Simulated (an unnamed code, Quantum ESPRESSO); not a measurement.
# Mg(0001), 3 layers, 2×2 cell, C on a top site: simulated STM images, part 2 of 4

Aim: filled- and empty-state images of Mg(0001), 3 layers, 2×2 cell, C on a top site in the Tersoff-Hamann picture.

Quantum ESPRESSO 7.5; plane-wave DFT, PBE, GBRV ultrasoft pseudopotentials; geometry and cross-check by the unnamed code with PAW datasets.

So far. Step 2 (Geometry from the unnamed code): The relaxation lowers the energy by 46 meV an atom. Held were the atoms numbered 1, 2, 3 and 4; the forces quoted are those on the free ones.

### 3. Self-consistent run

The faces differ, yet the run goes without a dipole correction: the window maps sit close to the surface, but its vacuum levels are no clean work functions.

Level of this step: plane-wave DFT, PBE, GBRV ultrasoft pseudopotentials (Quantum ESPRESSO 7.5).

The input, scf.in:

```
&control
  prefix = 'scf'
  outdir = './out'
  pseudo_dir = './pseudo'
  calculation = 'scf'
  tprnfor = .true.
/
&system
  ibrav = 0
  nat = 13
  ntyp = 2
  ecutwfc = 40
  ecutrho = 200
  occupations = 'smearing'
  smearing = 'gaussian'
  degauss = 0.01
/
&electrons
  conv_thr = 1e-07
  mixing_beta = 0.4
  electron_maxstep = 120
  mixing_mode = 'local-TF'
/
ATOMIC_SPECIES
  Mg  24.3050  mg_pbe_v1.4.uspp.F.UPF
  C   12.0110  c_pbe_v1.2.uspp.F.UPF
CELL_PARAMETERS angstrom
  6.42000000000225 0.00000000000000 0.00000000000000
  3.21000000000113 5.55988309229805 0.00000000000000
  0.00000000000000 0.00000000000000 22.21304000000000
ATOMIC_POSITIONS crystal
  Mg  0.000000000000 -0.000000000000 0.337639512600
  Mg  0.000000000000 0.500000000000 0.337639512600
  Mg  0.500000000000 -0.000000000000 0.337639512600
  Mg  0.500000000000 0.500000000000 0.337639512600
  Mg  0.333333333333 0.333333333333 0.479343521971
  Mg  0.344390438236 0.827804780882 0.455054383013
  Mg  0.827804780882 0.344390438236 0.455054383013
  Mg  0.827804780882 0.827804780882 0.455054383013
  Mg  0.000000000000 -0.000000000000 0.557736505412
  Mg  -0.001848554606 0.500924277303 0.608881179429
  Mg  0.500924277303 -0.001848554606 0.608881179429
  Mg  0.500924277303 0.500924277303 0.608881179429
  C   0.000000000000 -0.000000000000 0.650905213455
K_POINTS automatic
  6 6 1 0 0 0
```

Started as:

```sh
OMP_NUM_THREADS=1 mpirun -n 4 pw.x -nk 2 -in scf.in > scf.out
```

The program printed:

```text
Program PWSCF v.7.5 starts
[citation notice left out]

     Parallel version (MPI & OpenMP), running on       4 processor cores
     Number of MPI processes:                 4
     Threads/MPI process:                     1

     MPI processes distributed on     1 nodes
[...]
Current dimensions of program PWSCF are:
     Max number of different atomic species (ntypx) = 10
     Max number of k-points (npk) =  40000
     Max angular momentum in pseudopotentials (lmaxx) =  4
     Message from routine setup:
     using ibrav=0 with symmetry is DISCOURAGED, use correct ibrav instead

     K-points division:     npool     =       2
     R & G space division:  proc/nbgrp/npool/nimage =       2
     Subspace diagonalization in iterative solution of the eigenvalue problem:
     a serial algorithm will be used

     Parallelization info
     --------------------
     sticks:   dense  smooth     PW     G-vecs:    dense   smooth      PW
     Min        1025     813    225               127738    91469   13469
     Max        1028     814    226               127739    91478   13470
     Sum        2053    1627    451               255477   182947   26939

     Using Slab Decomposition

     bravais-lattice index     =            0
     lattice parameter (alat)  =      12.1320  a.u.
     unit-cell volume          =    5350.6345 (a.u.)^3
     number of atoms/cell      =           13
     number of atomic types    =            2
     number of electrons       =       124.00
     number of Kohn-Sham states=           74
     kinetic-energy cutoff     =      40.0000  Ry
     charge density cutoff     =     200.0000  Ry
     scf convergence threshold =      1.0E-07
     mixing beta               =       0.4000
     number of iterations used =            8  local-TF  mixing
     Exchange-correlation= SLA  PW   PBE  PBE
                           (   1   4   3   4   0   0   0)

     celldm(1)=  12.132042  celldm(2)=   0.000000  celldm(3)=   0.000000
     celldm(4)=   0.000000  celldm(5)=   0.000000  celldm(6)=   0.000000

     crystal axes: (cart. coord. in units of alat)
               a(1) = (   1.000000   0.000000   0.000000 )
               a(2) = (   0.500000   0.866025   0.000000 )
               a(3) = (   0.000000   0.000000   3.459975 )

     reciprocal axes: (cart. coord. in units 2 pi/alat)
               b(1) = (  1.000000 -0.577350  0.000000 )
               b(2) = (  0.000000  1.154701  0.000000 )
               b(3) = (  0.000000  0.000000  0.289019 )

     PseudoPot. # 1 for Mg read from file:
     ./pseudo/mg_pbe_v1.4.uspp.F.UPF
     Pseudo is Ultrasoft, Zval = 10.0
     Generated by new atomic code, or converted to UPF format
     Using radial grid of  821 points,  7 beta functions with:
                l(1) =   0
                l(2) =   0
                l(3) =   0
                l(4) =   1
                l(5) =   1
                l(6) =   2
                l(7) =   2
     Q(r) pseudized with  8 coefficients,  rinner =    1.200   1.200   1.200
                                                       1.200   1.200

     PseudoPot. # 2 for C  read from file:
     ./pseudo/c_pbe_v1.2.uspp.F.UPF
     Pseudo is Ultrasoft + core correction, Zval =  4.0
     Generated by new atomic code, or converted to UPF format
     Using radial grid of  721 points,  4 beta functions with:
                l(1) =   0
                l(2) =   0
                l(3) =   1
                l(4) =   1
     Q(r) pseudized with  8 coefficients,  rinner =    1.100   1.100   1.100

     atomic species   valence    mass     pseudopotential
     Mg               10.00    24.30500     Mg( 1.00)
     C                 4.00    12.01100     C ( 1.00)

      6 Sym. Ops. (no inversion) found

   Cartesian axes

     site n.     atom                  positions (alat units)
         1        Mg     tau(   1) = (   0.0000000   0.0000000   1.1682243  )
         2        Mg     tau(   2) = (   0.2500000   0.4330127   1.1682243  )
         3        Mg     tau(   3) = (   0.5000000   0.0000000   1.1682243  )
         4        Mg     tau(   4) = (   0.7500000   0.4330127   1.1682243  )
         5        Mg     tau(   5) = (   0.5000000   0.2886751   1.6585166  )
         6        Mg     tau(   6) = (   0.7582928   0.7169000   1.5744768  )
         7        Mg     tau(   7) = (   1.0000000   0.2982509   1.5744768  )
         8        Mg     tau(   8) = (   1.2417072   0.7169000   1.5744768  )
         9        Mg     tau(   9) = (   0.0000000   0.0000000   1.9297544  )
        10        Mg     tau(  10) = (   0.2486136   0.4338131   2.1067137  )
        11        Mg     tau(  11) = (   0.5000000  -0.0016009   2.1067137  )
        12        Mg     tau(  12) = (   0.7513864   0.4338131   2.1067137  )
        13        C      tau(  13) = (   0.0000000   0.0000000   2.2521158  )

     number of k points=     7  Gaussian smearing, width (Ry)=  0.0100
                       cart. coord. in units 2pi/alat
        k(    1) = (   0.0000000   0.0000000   0.0000000), wk =   0.0555556
        k(    2) = (   0.0000000   0.1924501   0.0000000), wk =   0.3333333
        k(    3) = (   0.0000000   0.3849002   0.0000000), wk =   0.3333333
        k(    4) = (   0.0000000  -0.5773503   0.0000000), wk =   0.1666667
        k(    5) = (   0.1666667   0.2886751   0.0000000), wk =   0.3333333
        k(    6) = (   0.1666667  -0.6735753   0.0000000), wk =   0.6666667
        k(    7) = (   0.3333333  -0.5773503   0.0000000), wk =   0.1111111

     Dense  grid:   255477 G-vectors     FFT dimensions: (  60,  60, 192)

     Smooth grid:   182947 G-vectors     FFT dimensions: (  50,  50, 180)

     Initial potential from superposition of free atoms

     starting charge     120.3972, renormalised to     124.0000

     negative rho (up, down):  2.203E-03 0.000E+00
     Starting wfcs are   64 randomized atomic wfcs +   10 random wfcs

     Self-consistent Calculation

     iteration #  1     ecut=    40.00 Ry     beta= 0.40
     Davidson diagonalization with overlap
     ethr =  1.00E-02,  avg # of iterations =  6.7

     negative rho (up, down):  6.153E-03 0.000E+00

     total energy              =   -1515.14048662 Ry
     estimated scf accuracy    <       3.65784807 Ry

     iteration #  2     ecut=    40.00 Ry     beta= 0.40
[...]
negative rho (up, down):  1.031E-03 0.000E+00

[...]
total energy              =   -1514.78262753 Ry
     estimated scf accuracy    <       0.00011269 Ry

     iteration # 12     ecut=    40.00 Ry     beta= 0.40
[...]
negative rho (up, down):  2.458E-04 0.000E+00

[...]
total energy              =   -1514.78262247 Ry
     estimated scf accuracy    <       0.00000238 Ry

     iteration # 13     ecut=    40.00 Ry     beta= 0.40
[...]
negative rho (up, down):  2.201E-04 0.000E+00

[...]
total energy              =   -1514.78262319 Ry
     estimated scf accuracy    <       0.00000064 Ry

     iteration # 14     ecut=    40.00 Ry     beta= 0.40
[...]
negative rho (up, down):  1.908E-04 0.000E+00

[...]
total energy              =   -1514.78262318 Ry
     estimated scf accuracy    <       0.00000047 Ry

     iteration # 15     ecut=    40.00 Ry     beta= 0.40
[...]
negative rho (up, down):  1.550E-04 0.000E+00

[...]
End of self-consistent calculation

          k = 0.0000 0.0000 0.0000 ( 22765 PWs)   bands (ev):

   -77.1721 -77.1708 -77.1708 -76.9509 -76.9007 -76.8994 -76.8994 -76.8806
   -76.7805 -76.7791 -76.7791 -76.0634 -43.9638 -43.9618 -43.9618 -43.9287
   -43.9278 -43.9278 -43.9194 -43.9102 -43.9102 -43.7476 -43.7061 -43.7061
   -43.6916 -43.6894 -43.6894 -43.6675 -43.6594 -43.6594 -43.6515 -43.6508
   -43.6474 -43.6474 -43.6450 -43.6450 -43.5609 -43.5588 -43.5588 -43.5580
   -43.5473 -43.5473 -43.5366 -43.5352 -43.5352 -42.8590 -42.8590 -42.7992
    -9.1411  -6.7664  -5.3131  -3.7021  -2.4461  -2.2322  -2.2322  -2.0196
    -2.0196  -1.8953  -1.7207  -1.7207  -1.7140  -1.1682  -0.9770  -0.5808
    -0.5808  -0.2477  -0.2477  -0.0922   0.5152   0.9013   0.9013   0.9863
     1.9627   1.9627

          k = 0.0000 0.1925 0.0000 ( 22835 PWs)   bands (ev):

   -77.1720 -77.1709 -77.1708 -76.9509 -76.9006 -76.8995 -76.8994 -76.8806
   -76.7805 -76.7791 -76.7791 -76.0634 -43.9637 -43.9619 -43.9618 -43.9281
   -43.9273 -43.9272 -43.9198 -43.9113 -43.9104 -43.7476 -43.7059 -43.7056
   -43.6914 -43.6896 -43.6894 -43.6665 -43.6597 -43.6589 -43.6519 -43.6508
   -43.6487 -43.6477 -43.6449 -43.6449 -43.5608 -43.5589 -43.5588 -43.5570
   -43.5473 -43.5467 -43.5370 -43.5364 -43.5355 -42.8590 -42.8590 -42.7992
    -9.1284  -6.6356  -5.2057  -3.7369  -3.4376  -2.7383  -2.7230  -2.4317
    -2.0166  -1.8074  -1.5039  -1.2590  -1.2508  -1.0673  -0.9052  -0.5704
    -0.3636  -0.0607   0.0742   0.3790   0.8931   1.0191   1.0685   1.2342
     1.9687   2.0042

          k = 0.0000 0.3849 0.0000 ( 22877 PWs)   bands (ev):

   -77.1718 -77.1711 -77.1708 -76.9509 -76.9005 -76.8997 -76.8994 -76.8806
   -76.7803 -76.7793 -76.7791 -76.0634 -43.9634 -43.9622 -43.9618 -43.9279
   -43.9255 -43.9243 -43.9210 -43.9144 -43.9107 -43.7476 -43.7056 -43.7047
   -43.6911 -43.6899 -43.6894 -43.6643 -43.6594 -43.6574 -43.6533 -43.6521
   -43.6507 -43.6482 -43.6448 -43.6446 -43.5605 -43.5592 -43.5588 -43.5548
   -43.5470 -43.5451 -43.5391 -43.5385 -43.5357 -42.8590 -42.8590 -42.7992
    -9.1026  -6.2444  -4.9069  -4.6610  -3.7003  -3.1724  -3.1157  -2.9988
    -2.2844  -2.1069  -1.8911  -1.0216  -0.9355  -0.8149  -0.5913  -0.0659
     0.0837   0.3795   0.7058   1.2215   1.3763   1.3826   1.5454   1.5854
     2.2411   2.4215

          k = 0.0000-0.5774 0.0000 ( 22906 PWs)   bands (ev):

   -77.1716 -77.1712 -77.1708 -76.9509 -76.9003 -76.8999 -76.8994 -76.8806
   -76.7802 -76.7794 -76.7791 -76.0634 -43.9631 -43.9625 -43.9618 -43.9279
   -43.9240 -43.9224 -43.9214 -43.9173 -43.9109 -43.7476 -43.7054 -43.7042
   -43.6909 -43.6901 -43.6894 -43.6635 -43.6569 -43.6559 -43.6555 -43.6551
   -43.6508 -43.6484 -43.6448 -43.6444 -43.5603 -43.5594 -43.5588 -43.5536
   -43.5464 -43.5439 -43.5411 -43.5397 -43.5357 -42.8590 -42.8590 -42.7992
    -9.0896  -5.6553  -5.5281  -4.4945  -4.1458  -3.2668  -3.2433  -2.9766
    -2.5246  -2.3879  -1.9002  -1.0781  -0.8932  -0.8488  -0.3628   0.1672
     0.6046   0.7638   1.2889   1.2960   1.5144   1.5307   1.7381   1.8292
     2.2586   2.3843

          k = 0.1667 0.2887 0.0000 ( 22894 PWs)   bands (ev):

   -77.1719 -77.1710 -77.1708 -76.9509 -76.9005 -76.8997 -76.8994 -76.8806
   -76.7803 -76.7792 -76.7791 -76.0634 -43.9635 -43.9621 -43.9618 -43.9273
   -43.9270 -43.9249 -43.9206 -43.9133 -43.9108 -43.7476 -43.7056 -43.7050
   -43.6912 -43.6898 -43.6894 -43.6647 -43.6600 -43.6577 -43.6531 -43.6509
   -43.6504 -43.6483 -43.6448 -43.6447 -43.5606 -43.5591 -43.5588 -43.5554
   -43.5473 -43.5455 -43.5388 -43.5371 -43.5361 -42.8590 -42.8590 -42.7992
    -9.1091  -6.3745  -4.9949  -4.1336  -3.9514  -3.5133  -2.9424  -2.6606
    -1.8259  -1.7764  -1.6140  -1.5027  -1.1608  -1.0190  -0.8905   0.1134
     0.1289   0.2422   0.6764   0.7942   0.9434   1.2944   1.3845   1.8180
     2.0011   2.2326

          k = 0.1667-0.6736 0.0000 ( 22869 PWs)   bands (ev):

   -77.1716 -77.1712 -77.1708 -76.9509 -76.9003 -76.8999 -76.8994 -76.8806
   -76.7802 -76.7794 -76.7791 -76.0634 -43.9631 -43.9625 -43.9618 -43.9272
   -43.9251 -43.9224 -43.9215 -43.9164 -43.9112 -43.7476 -43.7052 -43.7044
   -43.6909 -43.6901 -43.6894 -43.6628 -43.6592 -43.6560 -43.6554 -43.6529
   -43.6508 -43.6490 -43.6447 -43.6445 -43.5603 -43.5594 -43.5588 -43.5533
   -43.5471 -43.5444 -43.5405 -43.5387 -43.5365 -42.8590 -42.8590 -42.7992
    -9.0898  -5.8562  -5.0762  -4.5831  -4.2588  -3.8610  -3.2784  -2.8520
    -2.1466  -2.0199  -1.6576  -1.2377  -0.8598  -0.6139  -0.2961  -0.1790
     0.0301   0.4774   0.8259   1.2785   1.4180   1.6270   1.8647   2.0413
     2.3369   2.6846

[...]
the Fermi energy is    -0.7025 ev

!    total energy              =   -1514.78262315 Ry
     estimated scf accuracy    <       0.00000005 Ry
     smearing contrib. (-TS)   =      -0.00461810 Ry
     internal energy E=F+TS    =   -1514.77800505 Ry

     The total energy is F=E-TS. E is the sum of the following terms:
     one-electron contribution =   -5320.07553242 Ry
     hartree contribution      =    2606.54425556 Ry
     xc contribution           =    -205.09864805 Ry
     ewald contribution        =    1403.85191986 Ry

     convergence has been achieved in  15 iterations

     negative rho (up, down):  1.550E-04 0.000E+00

     Forces acting on atoms (cartesian axes, Ry/au):

     atom    1 type  1   force =     0.00000000    0.00000000   -0.00112181
     atom    2 type  1   force =     0.00339142   -0.00195804    0.00045214
     atom    3 type  1   force =     0.00000000    0.00391608    0.00045214
     atom    4 type  1   force =    -0.00339142   -0.00195804    0.00045214
     atom    5 type  1   force =     0.00000000    0.00000000    0.00048707
     atom    6 type  1   force =     0.00011203   -0.00006468   -0.00006888
     atom    7 type  1   force =     0.00000000    0.00012936   -0.00006888
     atom    8 type  1   force =    -0.00011203   -0.00006468   -0.00006888
     atom    9 type  1   force =     0.00000000    0.00000000    0.00057174
     atom   10 type  1   force =    -0.00002165    0.00001250   -0.00011581
     atom   11 type  1   force =     0.00000000   -0.00002499   -0.00011581
     atom   12 type  1   force =     0.00002165    0.00001250   -0.00011581
     atom   13 type  2   force =     0.00000000    0.00000000   -0.00073934

     Total force =     0.007007     Total SCF correction =     0.000702
     SCF correction compared to forces is large: reduce conv_thr to get better values

[...]
=------------------------------------------------------------------------------=
   JOB DONE.
=------------------------------------------------------------------------------=
```

This step gave:

* free energy: -20609.6675 eV
* energy at zero smearing: -20609.6361 eV
* Fermi energy: -0.7025 eV

### 4. Potential by pp.x

The electrostatic potential (plot_num = 11) is written and averaged over planes.

The input, pot.in:

```
&inputpp
  prefix = 'scf'
  outdir = './out'
  filplot = 'pot.dat'
  plot_num = 11
/
```

Started as:

```sh
OMP_NUM_THREADS=1 mpirun -n 4 pp.x -in pot.in > pot.out
```

The program printed:

```text
[banner, memory and clock lines left out]
Program POST-PROC v.7.5 starts

          URL

     ./out/scf.save/

     IMPORTANT: XC functional enforced from input :
     Exchange-correlation= PBE
                           (   1   4   3   4   0   0   0)
     Any further DFT definition will be discarded
     Please, verify this is what you really want

     negative rho (up, down):  1.550E-04 0.000E+00

     Calling punch_plot, plot_num =  11
     Writing data to file  pot.dat
     Message from routine chdens:
     namelist plot not found or invalid, exiting
```

Read from the output:

| Item | Value |
| --- | --- |
| slope of the potential above | -0.07905 eV/Å |
| upper vacuum line continued to the top atoms, over the Fermi level | 4.854 eV |
| slope of the potential below | -0.07969 eV/Å |
| lower vacuum line continued to the bottom atoms, over the Fermi level | 3.644 eV |

Electrostatic potential energy of an electron; zero at the Fermi level. The potential energy, planar mean by z:

```csv
z (Å),"potential energy, planar mean (eV)"
0,4.24
1,4.16
2,4.08
3,4.00
4,3.91
5,3.70
6,2.51
7,-4.85
8,-4.69
9,1.04
10,-8.45
11,-2.18
12,-0.00712
13,-3.85
14,-3.92
15,2.53
16,4.55
17,4.64
18,4.57
19,4.50
20,4.42
21,4.34
22,4.26
```

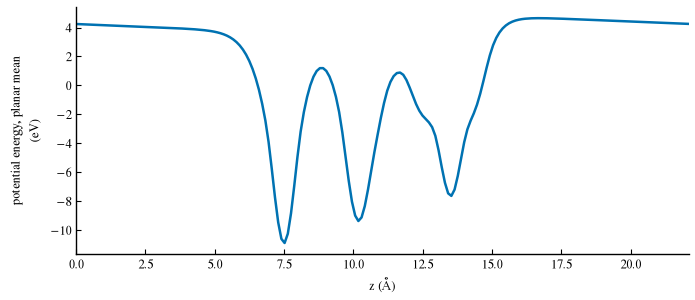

Potential energy, planar mean, plotted against z.

The vacuum slopes by 79 meV/Å, alike on both sides: the field of the images of an uncorrected polar slab, so these levels are no clean work functions.

(Continued in part 3 of 4.)

[Logs are printed without paths, hosts, clocks, repeated set-up lines and the standing remarks that a program may print on its own settings, such as how far it seeks lower states.]

[Hosts, paths, dates, database ids (printed as entryN), source tags and the programs' standing remarks are cut or masked in the printed files.]

[Maps of the electrostatic potential energy from the unnamed code leave out the sawtooth potential of an applied field or a dipole correction, so their vacuum need not be flat; planar profiles and work functions include it.]
